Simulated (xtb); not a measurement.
# HfBrCl₃: frequency calculation (part 1 of 2)

- system: HfBrCl₃
- method: GFN2-xTB (xtb 6.7.1 later snapshot)

The geometry was optimised with GFN2-xTB.

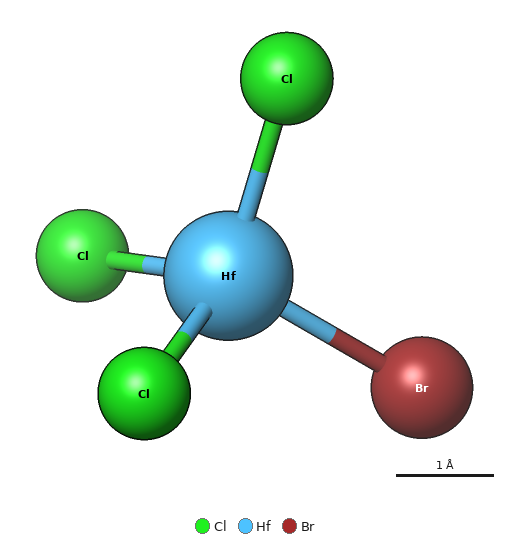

Fig. 1: The structure (ball-and-stick view, seen at a tilt). Sticks mark near contacts. Bond lengths as drawn: Br–Hf 2.47 Å and Cl–Hf 2.26 Å.

### Input (input.xyz)
```
5
BrCl3Hf
Cl    -0.785685    -0.137169     2.119757
Hf     0.002540    -0.068399     0.006605
Cl     1.983416    -1.142056    -0.115145
Cl    -1.480454    -1.019499    -1.403208
Br     0.330083     2.293422    -0.649509
```

### File xcontrol
```
$chrg 0
$spin 0
$end
```

Run as:
```bash
xtb input.xyz --raman --hess --ptb -I xcontrol --parallel 1 > out.txt
```

### Output
```
* xtb version 6.7.1
   ID    Z sym.   atoms
    1   17 Cl     1, 3, 4
    2   72 Hf     2
    3   35 Br     5

           -------------------------------------------------
          |                Calculation Setup                |
           -------------------------------------------------

          program call               : xtb input.xyz --raman --hess --ptb -I xcontrol --parallel 1
          coordinate file            : input.xyz
          omp threads                :                     1

           -------------------------------------------------
          |                 G F N 2 - x T B                 |
           -------------------------------------------------

      * Hamiltonian:
        H0-scaling (s, p, d)           1.850000    2.230000    2.230000
        zeta-weighting                 0.500000
      * Dispersion:
        s8                             2.700000
        a1                             0.520000
        a2                             5.000000
        s9                             5.000000
      * Repulsion:
        kExp                           1.500000    1.000000
        rExp                           1.000000
      * Coulomb:
        alpha                          2.000000
        third order                    shell-resolved
        anisotropic                    true
        a3                             3.000000
        a5                             4.000000
        cn-shift                       1.200000
        cn-exp                         4.000000
        max-rad                        5.000000

          ...................................................
          :                      SETUP                      :
          :.................................................:
          :  # basis functions                  50          :
          :  # atomic orbitals                  45          :
          :  # shells                           15          :
          :  # electrons                        32          :
          :  max. iterations                   250          :
          :  Hamiltonian                  GFN2-xTB          :
          :  restarted?                      false          :
          :  GBSA solvation                  false          :
          :  PC potential                    false          :
          :  electronic temp.          300.0000000     K    :
          :  accuracy                    1.0000000          :
          :  -> integral cutoff          0.2500000E+02      :
          :  -> integral neglect         0.1000000E-07      :
          :  -> SCF convergence          0.1000000E-05 Eh   :
          :  -> wf. convergence          0.1000000E-03 e    :
          :  Broyden damping             0.4000000          :
          :  net charge                          0          :
          :  unpaired electrons                  0          :
          ...................................................

 iter      E             dE          RMSdq      gap      omega  full diag
   1     -5.8134877 -0.581349E+01  0.436E+01    0.52       0.0  T
   2    -15.5224549 -0.970897E+01  0.331E+01    2.33       1.0  T
   3    -17.6006444 -0.207819E+01  0.227E+01    5.14       1.0  T
   4    -19.2181103 -0.161747E+01  0.109E+01    0.96       1.0  T
   5    -19.1237709  0.943394E-01  0.119E+01    0.86       1.0  T
   6    -18.8560613  0.267710E+00  0.112E+01    4.46       1.0  T
   7    -18.8811052 -0.250439E-01  0.990E+00    5.10       1.0  T
   8    -19.0867854 -0.205680E+00  0.897E+00    4.35       1.0  T
   9    -18.8427944  0.243991E+00  0.113E+01    4.87       1.0  T
  10    -19.2061560 -0.363362E+00  0.846E+00    2.61       1.0  T
  11    -19.2936083 -0.874524E-01  0.759E+00    2.30       1.0  T
  12    -19.2628279  0.307805E-01  0.718E+00    2.91       1.0  T
  13    -19.3606069 -0.977790E-01  0.563E+00    2.59       1.0  T
  14    -19.3704238 -0.981685E-02  0.519E+00    2.63       1.0  T
  15    -19.4063797 -0.359559E-01  0.417E+00    2.58       1.0  T
  16    -19.4256039 -0.192242E-01  0.317E+00    2.77       1.0  T
  17    -19.4530227 -0.274188E-01  0.164E+00    2.85       1.0  T
  18    -19.4617391 -0.871640E-02  0.512E-01    2.88       1.0  T
  19    -19.4621118 -0.372776E-03  0.394E-01    2.87       1.0  T
  20    -19.4618721  0.239702E-03  0.403E-01    2.90       1.0  T
  21    -19.4620722 -0.200095E-03  0.346E-01    2.89       1.0  T
  22    -19.4622970 -0.224751E-03  0.173E-01    2.91       1.0  T
  23    -19.4623988 -0.101849E-03  0.455E-02    2.91       1.0  T
  24    -19.4624053 -0.646527E-05  0.148E-02    2.91       3.0  T
  25    -19.4624053  0.225171E-07  0.105E-02    2.91       4.2  T
  26    -19.4624054 -0.156430E-06  0.489E-03    2.91       9.1  T
  27    -19.4624054 -0.187434E-07  0.258E-03    2.91      17.4  T
  28    -19.4624054 -0.143270E-08  0.430E-04    2.91     103.9  T
  29    -19.4624054 -0.718359E-11  0.441E-05    2.91    1013.1  T

   *** convergence criteria satisfied after 29 iterations ***

         #    Occupation            Energy/Eh            Energy/eV
      -------------------------------------------------------------
         1        2.0000           -1.1256346             -30.6301
       ...           ...                  ...                  ...
        10        2.0000           -0.4759177             -12.9504
        11        2.0000           -0.4733052             -12.8793
        12        2.0000           -0.4733051             -12.8793
        13        2.0000           -0.4702192             -12.7953
        14        2.0000           -0.4693423             -12.7715
        15        2.0000           -0.4648727             -12.6498
        16        2.0000           -0.4648727             -12.6498 (HOMO)
        17                         -0.3580015              -9.7417 (LUMO)
        18                         -0.3580015              -9.7417
        19                         -0.3472867              -9.4502
        20                         -0.3370023              -9.1703
        21                         -0.3370022              -9.1703
       ...                                ...                  ...
        45                          0.8922872              24.2804
      -------------------------------------------------------------
                  HL-Gap            0.1068712 Eh            2.9081 eV
             Fermi-level           -0.4114371 Eh          -11.1958 eV

 SCC (total)                   0 d,  0 h,  0 min,  0.023 sec
 SCC setup                      ...        0 min,  0.000 sec (  0.567%)
 Dispersion                     ...        0 min,  0.000 sec (  0.109%)
 classical contributions        ...        0 min,  0.000 sec (  0.029%)
 integral evaluation            ...        0 min,  0.002 sec (  9.067%)
 iterations                     ...        0 min,  0.017 sec ( 74.068%)
 molecular gradient             ...        0 min,  0.004 sec ( 15.677%)
 printout                       ...        0 min,  0.000 sec (  0.417%)

         :::::::::::::::::::::::::::::::::::::::::::::::::::::
         ::                     SUMMARY                     ::
         :::::::::::::::::::::::::::::::::::::::::::::::::::::
         :: total energy             -19.437492381732 Eh    ::
         :: gradient norm              0.000000811994 Eh/a0 ::
         :: HOMO-LUMO gap              2.908112154134 eV    ::
         ::.................................................::
         :: SCC energy               -19.462398813474 Eh    ::
         :: -> isotropic ES            0.014307041777 Eh    ::
         :: -> anisotropic ES         -0.005669706028 Eh    ::
         :: -> anisotropic XC         -0.018077891570 Eh    ::
         :: -> dispersion             -0.005741358564 Eh    ::
         :: repulsion energy           0.024906431742 Eh    ::
         :: add. restraining           0.000000000000 Eh    ::
         :: total charge              -0.000000000000 e     ::
         :::::::::::::::::::::::::::::::::::::::::::::::::::::

           -------------------------------------------------
          |                Numerical Hessian                |
           -------------------------------------------------
step length          :   0.00500
SCC accuracy         :   0.30000
Hessian scale factor :   1.00000
frozen atoms in %    :   0.00000    0
RMS gradient         :   0.00000
estimated CPU  time      0.00 min
Hessian matrix computed using GFN2-xTB.

           -------------------------------------------------
          |                      P T B                      |
           -------------------------------------------------

                              @@@ @

Calculating vibrational intensities using PTB ...
estimated CPU  time      0.02 min
... done.

writing file <hessian>, containing the non-mass-weighted Hessian matrix in atomic units (Eₕ/Bohr²).

 projected vibrational frequencies (cm⁻¹)
eigval :       -0.00    -0.00     0.00     0.00     0.00     0.00
eigval :       44.11    44.11    52.82    54.62    54.63   196.65
eigval :      269.23   307.82   307.83
           -------------------------------------------------
          |                Property Printout                |
           -------------------------------------------------

    * Orbital Energies and Occupations
```

Timing: the xtb run behind this (5 atoms in its input) needed 1.4 s (wall time) on one thread of Arm Neoverse N1. The host was shared with other jobs, which can slow a run.
